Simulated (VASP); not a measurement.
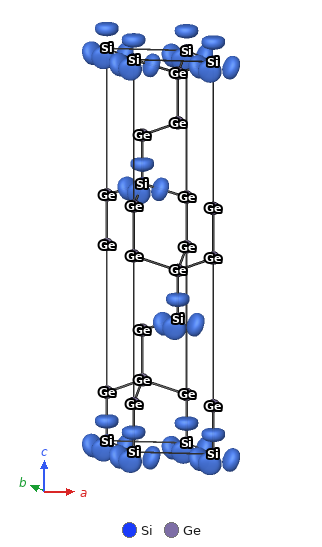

Figure 1: SiGe3. Isosurface of the ELF at 0.8 (blue), seen slightly off an axis. Only the valence region is drawn (cores and ρ < 0.01 e/Å³ removed). Sticks mark near contacts.

Space group R3m; started from the ordered alloy on diamond lattice prototype, which need not be the ambient phase.

Theory: DFT, LDA, plane waves, PAW (VASP 6.6.1).

In a PAW calculation such maps are meaningful between the atoms, not at the nuclei.

```cif
data_structure
_symmetry_space_group_name_H-M 'P 1'
_symmetry_Int_Tables_number 1
_cell_length_a 3.9678
_cell_length_b 3.9678
_cell_length_c 19.4016
_cell_angle_alpha 90.000
_cell_angle_beta 90.000
_cell_angle_gamma 120.000
_cell_volume 264.52
loop_
_atom_site_label
_atom_site_type_symbol
_atom_site_fract_x
_atom_site_fract_y
_atom_site_fract_z
_atom_site_occupancy
Si1 Si 0.33333 0.66667 0.66658 1
Si2 Si 0.66667 0.33333 0.33325 1
Si3 Si 0.00000 0.00000 0.99991 1
Ge1 Ge 0.66667 0.33333 0.83329 1
Ge2 Ge 0.00000 0.00000 0.49995 1
Ge3 Ge 0.33333 0.66667 0.16662 1
Ge4 Ge 0.66667 0.33333 0.95993 1
Ge5 Ge 0.00000 0.00000 0.62659 1
Ge6 Ge 0.33333 0.66667 0.29326 1
Ge7 Ge 0.33333 0.66667 0.79021 1
Ge8 Ge 0.66667 0.33333 0.45687 1
Ge9 Ge 0.00000 0.00000 0.12354 1
```

What do the ELF domains correspond to?

The surface consists of twelve regions between bonded Ge–Si atoms (shared pairs), counted in one cell of 12 atoms. Any copies at cell faces, edges or corners count once.

Values along some short contacts:
Si–Ge (2.40 Å): the ELF peaks at about 0.90 between the atoms, as expected for localised, covalent bonding. Ge–Ge (2.44 Å): the ELF peaks at about 0.75 between the atoms: a shared electron pair.

Time and hardware: the LDA single point behind this (4 atoms in its input) took 4 min on one MPI rank of Intel Xeon 6975P-C. Launch command: `mpirun -np 1 vasp_std`. The host was shared with other jobs.
